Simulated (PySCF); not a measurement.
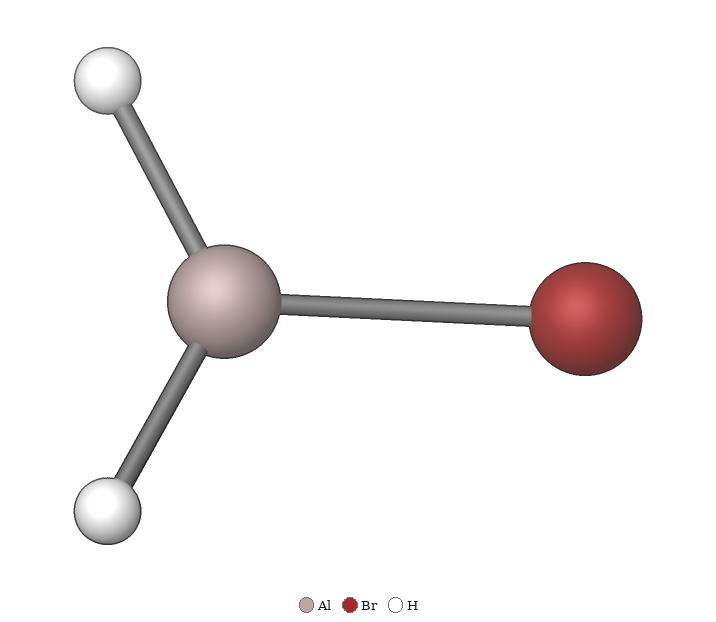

Computed geometry: PBE0-D4/def2-TZVP optimisation. No frequency run is at hand to confirm it as a minimum. Properties computed with CCSD(T)/CBS estimate, frozen core: MP2 correlation extrapolated from def2-TZVPP and def2-QZVPP, CCSD(T) minus MP2 from the smaller set (PySCF 2.14.0).

Question: What is the T1 diagnostic?

Answer: 0.007.
